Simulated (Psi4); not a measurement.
**C3H7B (SMILES C=CBC) at MP3/6-31G(d) (spherical functions)**

What is the vertical ionisation energy of C3H7B at MP3/6-31G* (spherical functions)? 

The calculation is run with Psi4 1.11.

## (1) The structure to begin with

The species is C3H7B (11 atoms), meant as a singlet with charge 0. As SMILES, `C=CBC`. Geometry: relaxed at PBE0-D4/def2-TZVP. This is one conformer, not always the lowest.

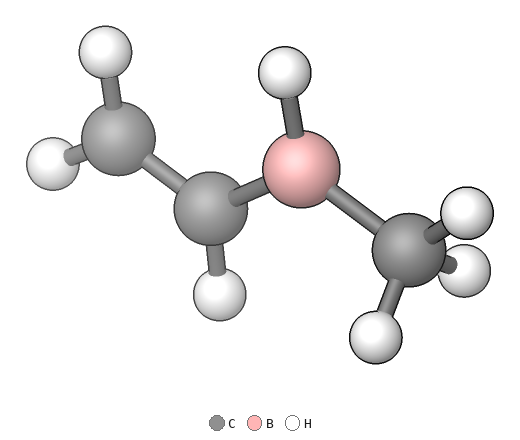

Viewed from a chosen angle; carbon grey, boron pink, hydrogen white.

## (2) A single-point energy at MP3/6-31G(d) (spherical functions)

Contents of c3h7b.json:

```json
{
  "schema_name": "qcschema_input",
  "schema_version": 1,
  "molecule": {
    "schema_name": "qcschema_molecule",
    "schema_version": 2,
    "symbols": ["C", "C", "B", "C", "H", "H", "H", "H", "H", "H", "H"],
    "geometry": [-3.42267196, 0.74984333, 1.83322331, -1.78163379, -0.23564885, 0.18443727, 1.05219951, 0.45277838, 0.2808133, 2.99899536, -0.69711997, -1.61193638, -5.42672651, 0.29933262, 1.82320777, -2.78885781, 2.06490374, 3.27735202, -2.51541444, -1.54730775, -1.22548739, 1.69036002, 1.9229853, 1.89312763, 2.41866047, -0.27268748, -3.55816532, 4.94749197, -0.07691185, -1.36476021, 2.95118529, -2.76807083, -1.49326158],
    "molecular_charge": 0,
    "molecular_multiplicity": 1,
    "fix_symmetry": "c1"
  },
  "driver": "energy",
  "model": {
    "method": "mp3",
    "basis": "6-31G*"
  },
  "keywords": {
    "puream": true,
    "e_convergence": 1e-09,
    "d_convergence": 1e-08,
    "scf_type": "pk",
    "num_frozen_docc": 4,
    "mp_type": "conv"
  }
}
```

Command:

```sh
$ psi4 --qcschema c3h7b.json -n 1 --memory 2200MB
```

stdout:

```text
Psi4 1.11 release

   => Loading Basis Set <=

    Name: 6-31G*
    Role: ORBITAL
    Keyword: BASIS

         ---------------------------------------------------------
                                   SCF
                              RHF Reference
                        1 Threads,   2098 MiB Core
         ---------------------------------------------------------

  ==> Geometry <==

    Molecular point group: c1
    Full point group: C1

    Geometry (in Bohr), charge = 0, multiplicity = 1:

       Center              X                  Y                   Z               Mass
    ------------   -----------------  -----------------  -----------------  -----------------
         C           -3.171247176173     0.705285883819     1.698065325440    12.000000000000
         C           -1.530209006173    -0.280206296181     0.049279285440    12.000000000000
         B            1.303624293827     0.408220933819     0.145655315440    11.009305360000
         C            3.250420143827    -0.741677416181    -1.747094364560    12.000000000000
         H           -5.175301726173     0.254775173819     1.688049785440     1.007825032230
         H           -2.537433026173     2.020346293819     3.142194035440     1.007825032230
         H           -2.263989656173    -1.591865196181    -1.360645374560     1.007825032230
         H            1.941784803827     1.878427853819     1.757969645440     1.007825032230
         H            2.670085253827    -0.317244926181    -3.693323304560     1.007825032230
         H            5.198916753827    -0.121469296181    -1.499918194560     1.007825032230
         H            3.202610073827    -2.812628276181    -1.628419564560     1.007825032230

  Running in c1 symmetry.

  Rotational constants: A =      1.13719  B =      0.12655  C =      0.11627 [cm^-1]
  Rotational constants: A =  34092.16706  B =   3793.98663  C =   3485.68016 [MHz]
  Nuclear repulsion =   98.722250636863905

  Charge       = 0
  Multiplicity = 1
  Electrons    = 30
  Nalpha       = 15
  Nbeta        = 15

  ==> Algorithm <==

  SCF Algorithm Type is PK.
  DIIS enabled.
  MOM disabled.
  Fractional occupation disabled.
  Guess Type is SAD.
  Energy threshold   = 1.00e-09
  Density threshold  = 1.00e-08
  Integral threshold = 1.00e-12

  ==> Primary Basis <==

  Basis Set: 6-31G*
    Blend: 6-31G*
    Number of shells: 38
    Number of basis functions: 70
    Number of Cartesian functions: 74
    Spherical Harmonics?: true
    Max angular momentum: 2

  ==> Integral Setup <==

  Using in-core PK algorithm.
   Calculation information:
      Number of atoms:                  11
      Number of AO shells:              38
      Number of primitives:             88
      Number of atomic orbitals:        74
      Number of basis functions:        70

      Integral cutoff                 1.00e-12
      Number of threads:                 1

  Performing in-core PK
  Using 6177710 doubles for integral storage.
  We computed 254857 shell quartets total.
  Whereas there are 274911 unique shell quartets.

  ==> DiskJK: Disk-Based J/K Matrices <==

    J tasked:                  Yes
    K tasked:                  Yes
    wK tasked:                  No
    Memory [MiB]:             1573
    Schwarz Cutoff:          1E-12

  Minimum eigenvalue in the overlap matrix is 5.4216158510E-03.
  Reciprocal condition number of the overlap matrix is 1.1091689789E-03.
    Using symmetric orthogonalization.

  ==> Pre-Iterations <==

  SCF Guess: Superposition of Atomic Densities via on-the-fly atomic UHF (no occupation information).

   -------------------------
    Irrep   Nso     Nmo
   -------------------------
     A         70      70
   -------------------------
    Total      70      70
   -------------------------

  ==> Iterations <==

                        Total Energy        Delta E     RMS |[F,P]|

   @RHF iter SAD:  -141.19764617719571   -1.41198e+02   0.00000e+00
   @RHF iter   1:  -142.24139152248807   -1.04375e+00   5.39115e-03 DIIS/ADIIS
   @RHF iter   2:  -142.32510440599026   -8.37129e-02   2.12460e-03 DIIS/ADIIS
   @RHF iter   3:  -142.33714896951068   -1.20446e-02   4.59576e-04 DIIS/ADIIS
   @RHF iter   4:  -142.33813213545875   -9.83166e-04   1.67182e-04 DIIS/ADIIS
   @RHF iter   5:  -142.33821765963677   -8.55242e-05   2.80055e-05 DIIS
   @RHF iter   6:  -142.33822262879741   -4.96916e-06   7.11840e-06 DIIS
   @RHF iter   7:  -142.33822286308367   -2.34286e-07   2.05723e-06 DIIS
   @RHF iter   8:  -142.33822289393831   -3.08546e-08   6.71840e-07 DIIS
   @RHF iter   9:  -142.33822289698790   -3.04959e-09   2.47923e-07 DIIS
   @RHF iter  10:  -142.33822289744478   -4.56879e-10   7.23989e-08 DIIS
   @RHF iter  11:  -142.33822289748440   -3.96199e-11   1.48410e-08 DIIS
   @RHF iter  12:  -142.33822289748636   -1.96110e-12   2.87766e-09 DIIS
  Energy and wave function converged.

  ==> Post-Iterations <==

    Orbital Energies [Eh]
    ---------------------

    Doubly Occupied:

       1A    -11.243273     2A    -11.201844     3A    -11.185574
       4A     -7.577606     5A     -1.034403     6A     -0.941585
       7A     -0.787157     8A     -0.668697     9A     -0.602536
      10A     -0.572614    11A     -0.538004    12A     -0.528143
      13A     -0.457697    14A     -0.443807    15A     -0.378427

    Virtual:

      16A      0.096432    17A      0.229300    18A      0.259341
      19A      0.268348    20A      0.291210    21A      0.310365
      22A      0.338481    23A      0.347735    24A      0.393864
      25A      0.421833    26A      0.483489    27A      0.525281
      28A      0.646480    29A      0.662024    30A      0.689847
      31A      0.711641    32A      0.789919    33A      0.800005
      34A      0.843290    35A      0.899039    36A      0.917393
      37A      0.936953    38A      0.990228    39A      1.103829
      40A      1.113450    41A      1.147978    42A      1.162058
      43A      1.172093    44A      1.203331    45A      1.221979
      46A      1.249885    47A      1.270207    48A      1.388438
      49A      1.469210    50A      1.500562    51A      1.505904
      52A      1.627039    53A      1.770796    54A      1.853670
      55A      1.906206    56A      1.937543    57A      2.024957
      58A      2.239370    59A      2.268552    60A      2.279551
      61A      2.373160    62A      2.470467    63A      2.508935
      64A      2.644243    65A      2.667567    66A      2.737179
      67A      2.739687    68A      2.859219    69A      3.122391
      70A      3.192164

    Final Occupation by Irrep:
              A
    DOCC [    15 ]
    NA   [    15 ]
    NB   [    15 ]

  @RHF Final Energy:  -142.33822289748636

   => Energetics <=

    Nuclear Repulsion Energy =             98.7222506368639046
    One-Electron Energy =                -385.7982175242559038
    Two-Electron Energy =                 144.7377439899056242
    Total Energy =                       -142.3382228974863608

Computation Completed

Properties will be evaluated at   0.000000,   0.000000,   0.000000 [a0]

Properties computed using the SCF density matrix

 Multipole Moments:

 ------------------------------------------------------------------------------------
     Multipole            Electronic (a.u.)      Nuclear  (a.u.)        Total (a.u.)
 ------------------------------------------------------------------------------------

 L = 1.  Multiply by 2.5417464519 to convert [e a0] to [Debye]
 Dipole X            :         -1.1465641            0.8485777           -0.2979864
 Dipole Y            :          0.4770799           -0.5481407           -0.0710608
 Dipole Z            :          0.8598194           -0.8643149           -0.0044955
 Magnitude           :                                                    0.3063751

 ------------------------------------------------------------------------------------

	total time  =          1 seconds =       0.02 minutes
 MINTS: Wrapper to libmints.

   Calculation information:
      Number of threads:                 1
      Number of atoms:                  11
      Number of AO shells:              38
      Number of SO shells:              38
      Number of primitives:             88
      Number of atomic orbitals:        74
      Number of basis functions:        70

      Number of irreps:                  1
      Integral cutoff                 1.00e-12
      Number of functions per irrep: [  70 ]

 OEINTS: Overlap, kinetic, potential, dipole, and quadrupole integrals
         stored in file 35.

      Computing two-electron integrals...done
      Computed 2916985 non-zero two-electron integrals.
        Stored in file 33.

  Module OCC Options:
  ----------------------------------------------------------------------------
  ACTIVE                        => (empty)
  BASIS_RELATIVISTIC            => (empty)
  BENCH                         => (empty)
  CACHELEVEL                    => (empty)
  CCL_ENERGY                    => (empty)
  CC_MAXITER                    => (empty)
  CC_TYPE                       => (empty)
  CEPA_OS_SCALE                 => (empty)
  CEPA_SOS_SCALE                => (empty)
  CEPA_SS_SCALE                 => (empty)
  CEPA_TYPE                     => (empty)
  CI_TYPE                       => (empty)
  CUBEPROP_BASIS_FUNCTIONS      => (empty)
  CUBEPROP_FILEPATH             => (empty)
  CUBEPROP_ISOCONTOUR_THRESHOLD => (empty)
  CUBEPROP_ORBITALS             => (empty)
  CUBEPROP_TASKS                => (empty)
  CUBIC_BASIS_TOLERANCE         => (empty)
  CUBIC_BLOCK_MAX_POINTS        => (empty)
  CUBIC_GRID_OVERAGE            => (empty)
  CUBIC_GRID_SPACING            => (empty)
  CUTOFF                        => (empty)
  DDX                           => (empty)
  DEBUG                         => (empty)
  DERTYPE                       => (empty)
  DF_BASIS_CC                   => (empty)
  DIE_IF_NOT_CONVERGED          => (empty)
  DIIS_MAX_VECS                 => (empty)
  DIIS_MIN_VECS                 => (empty)
  DKH_ORDER                     => (empty)
  DOCC                          => (empty)
  DO_DIIS                       => (empty)
  DO_LEVEL_SHIFT                => (empty)
  DO_SCS                        => (empty)
  DO_SOS                        => (empty)
  E3_SCALE                      => (empty)
  EA_POLES                      => (empty)
  EKT_EA                        => (empty)
  EKT_IP                        => (empty)
  EP_EA_POLES                   => (empty)
  EP_IP_POLES                   => (empty)
  EP_MAXITER                    => (empty)
  EXTERNAL_POTENTIAL_SYMMETRY   => (empty)
  E_CONVERGENCE                 => 1e-09           !
  FREEZE_CORE                   => (empty)
  FREEZE_CORE_POLICY            => (empty)
  FROZEN_DOCC                   => (empty)
  FROZEN_UOCC                   => (empty)
  INTEGRAL_PACKAGE              => (empty)
  IP_POLES                      => (empty)
  LEVEL_SHIFT                   => (empty)
  LITERAL_CFOUR                 => (empty)
  LS_THC_BASIS_TOLERANCE        => (empty)
  LS_THC_DF                     => (empty)
  LS_THC_PRUNING_SCHEME         => (empty)
  LS_THC_RADIAL_POINTS          => (empty)
  LS_THC_SPHERICAL_POINTS       => (empty)
  LS_THC_S_EPSILON              => (empty)
  LS_THC_WEIGHTS_TOLERANCE      => (empty)
  MAT_NUM_COLUMN_PRINT          => (empty)
  MAX_MOGRAD_CONVERGENCE        => (empty)
  MAX_RADIAL_MOMENT             => (empty)
  MBIS_D_CONVERGENCE            => (empty)
  MBIS_MAXITER                  => (empty)
  MBIS_PRUNING_SCHEME           => (empty)
  MBIS_RADIAL_POINTS            => (empty)
  MBIS_SPHERICAL_POINTS         => (empty)
  MOGRAD_DAMPING                => (empty)
  MOLDEN_WITH_VIRTUAL           => (empty)
  MO_MAXITER                    => (empty)
  MO_READ                       => (empty)
  MO_STEP_MAX                   => (empty)
  MO_WRITE                      => (empty)
  MP2_OS_SCALE                  => (empty)
  MP2_SOS_SCALE                 => (empty)
  MP2_SOS_SCALE2                => (empty)
  MP2_SS_SCALE                  => (empty)
  MP2_TYPE                      => (empty)
  MP_TYPE                       => CONV            !
  NAT_ORBS                      => (empty)
  NUM_FROZEN_DOCC               => 4               !
  NUM_FROZEN_UOCC               => (empty)
  NUM_GPUS                      => (empty)
  OCC_ORBS_PRINT                => (empty)
  OEPROP                        => (empty)
  OPT_METHOD                    => (empty)
  ORBITAL_OPTIMIZER_PACKAGE     => (empty)
  ORB_OPT                       => FALSE           !
  ORB_RESP_SOLVER               => (empty)
  ORTH_TYPE                     => (empty)
  OS_SCALE                      => (empty)
  PARENT_SYMMETRY               => (empty)
  PCG_BETA_TYPE                 => (empty)
  PCG_CONVERGENCE               => (empty)
  PCG_MAXITER                   => (empty)
  PCM                           => (empty)
  PE                            => (empty)
  PRINT                         => (empty)
  PRINT_NOONS                   => (empty)
  PROPERTIES                    => (empty)
  PROPERTIES_ORIGIN             => (empty)
  PUREAM                        => TRUE            !
  QC_MODULE                     => (empty)
  RAS1                          => (empty)
  RAS2                          => (empty)
  RAS3                          => (empty)
  RAS4                          => (empty)
  RELATIVISTIC                  => (empty)
  RELAXED                       => (empty)
  REMP_A                        => (empty)
  RESTRICTED_DOCC               => (empty)
  RESTRICTED_UOCC               => (empty)
  RMS_MOGRAD_CONVERGENCE        => (empty)
  R_CONVERGENCE                 => (empty)
  SCF_TYPE                      => PK              !
  SCREENING                     => (empty)
  SCS_TYPE                      => (empty)
  SOCC                          => (empty)
  SOS_TYPE                      => (empty)
  SPIN_SCALE_TYPE               => NONE            !
  SS_SCALE                      => (empty)
  SYMMETRIZE                    => (empty)
  TPDM_ABCD_TYPE                => (empty)
  WFN                           => (empty)
  WFN_TYPE                      => OMP3            !
  WRITER_FILE_LABEL             => (empty)
  ZORA_BASIS_TOLERANCE          => (empty)
  ZORA_NR_DEBUG                 => (empty)
  ZORA_PRUNING_SCHEME           => (empty)
  ZORA_RADIAL_POINTS            => (empty)
  ZORA_SPHERICAL_POINTS         => (empty)

 ==============================================================================
 ==============================================================================
 ==============================================================================

                             MP3

 ==============================================================================
 ==============================================================================
 ==============================================================================

	MO spaces per irreps...

	IRREP   FC    OCC   VIR  FV
	==============================
	   A     4    11    55    0
	==============================

	Computing MP2 energy using SCF MOs (Canonical MP2)...
	==============================================================================
	Nuclear Repulsion Energy (a.u.)    :    98.72225063686390
	SCF Energy (a.u.)                  :  -142.33822289748636
	REF Energy (a.u.)                  :  -142.33822289748636
	Alpha-Alpha Contribution (a.u.)    :    -0.05125294982954
	Alpha-Beta Contribution (a.u.)     :    -0.34755825378386
	Beta-Beta Contribution (a.u.)      :    -0.05125294982954
	Scaled_SS Correlation Energy (a.u.):    -0.03416863321969
	Scaled_OS Correlation Energy (a.u.):    -0.41706990454063
	SCS-MP2 Total Energy (a.u.)        :  -142.78946143524666
	SOS-MP2 Total Energy (a.u.)        :  -142.79004862740538
	SCSN-MP2 Total Energy (a.u.)       :  -142.51863328088635
	SCS-MP2-VDW Total Energy (a.u.)    :  -142.83435041215921
	SOS-PI-MP2 Total Energy (a.u.)     :  -142.82480445278375
	MP2 Correlation Energy (a.u.)      :    -0.45006415344294
	MP2 Total Energy (a.u.)            :  -142.78828705092931
	==============================================================================

	Computing MP3 energy using SCF MOs (Canonical MP3)...
	==============================================================================
	Nuclear Repulsion Energy (a.u.)    :    98.72225063686390
	SCF Energy (a.u.)                  :  -142.33822289748636
	REF Energy (a.u.)                  :  -142.33822289748636
	Alpha-Alpha Contribution (a.u.)    :    -0.04983452050506
	Alpha-Beta Contribution (a.u.)     :    -0.39032838149453
	Beta-Beta Contribution (a.u.)      :    -0.04983452050506
	MP2.5 Correlation Energy (a.u.)    :    -0.47003078797381
	MP2.5 Total Energy (a.u.)          :  -142.80825368546016
	SCS-MP3 Total Energy (a.u.)        :  -142.79944475251210
	3rd Order Energy (a.u.)            :    -0.03993326906172
	MP3 Correlation Energy (a.u.)      :    -0.48999742250466
	MP3 Total Energy (a.u.)            :  -142.82822031999103
	==============================================================================

	total time  =          2 seconds =       0.03 minutes

    Psi4 run time: 0:00:03.41
```

The result, in JSON:

```text
{
 "driver": "energy",
 "model": {
  "method": "mp3",
  "basis": "6-31G*"
 },
 "success": true,
 "return_result": -142.82822031999103,
 "properties": {
  "calcinfo_nbasis": 70,
  "calcinfo_nmo": 70,
  "calcinfo_nalpha": 15,
  "calcinfo_nbeta": 15,
  "calcinfo_natom": 11,
  "nuclear_repulsion_energy": 98.7222506368639,
  "return_energy": -142.82822031999103,
  "scf_one_electron_energy": -385.7982175242559,
  "scf_two_electron_energy": 144.73774398990562,
  "scf_dipole_moment": [-0.29798635375706395, -0.0710607895102719, -0.004495519258052916],
  "scf_total_energy": -142.33822289748636,
  "scf_iterations": 12,
  "mp2_same_spin_correlation_energy": -0.10250589965908452,
  "mp2_opposite_spin_correlation_energy": -0.34755825378385713,
  "mp2_singles_energy": 0.0,
  "mp2_doubles_energy": -0.45006415344294165,
  "mp2_correlation_energy": -0.4500641534429519,
  "mp2_total_energy": -142.7882870509293
 }
}
```

Run time: 4.5 s. Hardware: 1 thread of Intel Xeon Platinum 8488C (Sapphire Rapids), shared host; peak memory 0.37 GiB.

(Continued in part 2 of 2.)
